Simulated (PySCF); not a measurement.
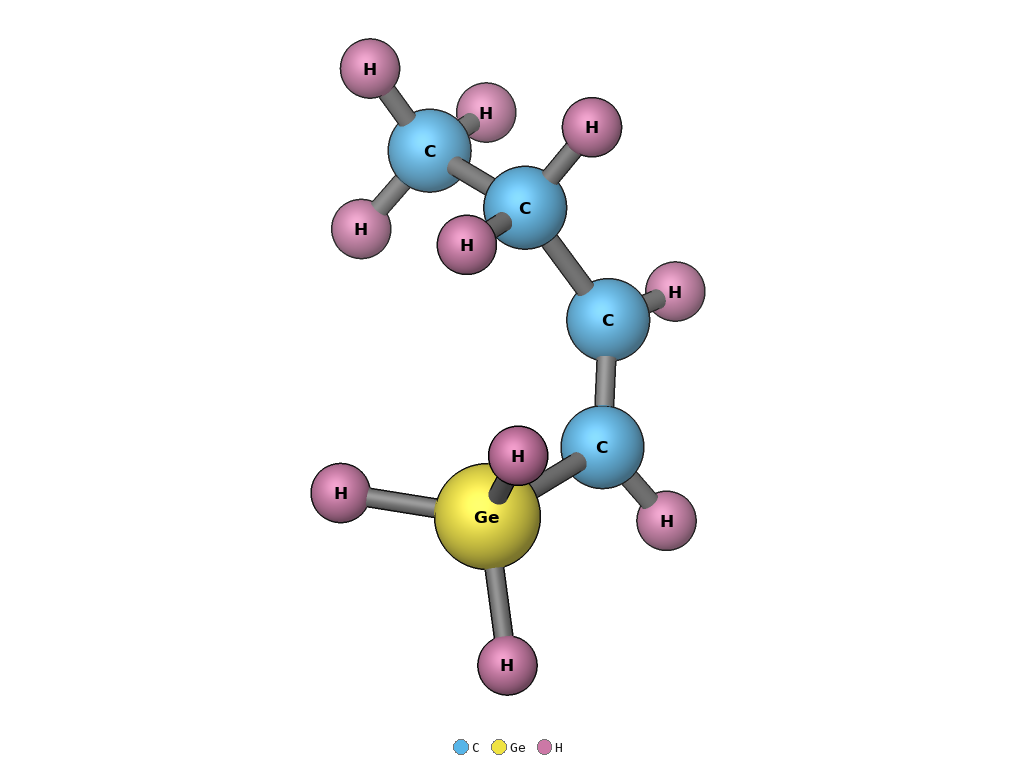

The computed structure is the end point of a GFN2-xTB optimisation. No frequency run is at hand to confirm it as a minimum. Properties computed with B3LYP/def2-SVPD, gas phase (PySCF 2.14.0). Excitations: vertical, linear response.

Q: Estimate the HOMO–LUMO gap.

A: 6.80 eV.

Q: What is the HOMO energy (Kohn–Sham orbital)?

A: −7.27 eV.

Q: Estimate the dipole moment.

A: 1.04 D.

Q: Estimate the lowest vertical singlet excitation.

A: 6.54 eV.

The geometry is semi-empirical. Around Ge such bond lengths and angles can be off by a tenth of an ångström or more and by several degrees, and values that hang on the shape move with them.

The TDDFT B3LYP/def2-SVPD run behind this (15 atoms in its input) took 28 s of wall time on one thread of Arm Neoverse V1, with a peak memory of 0.79 GiB. The host was shared with other jobs, which can slow a run.
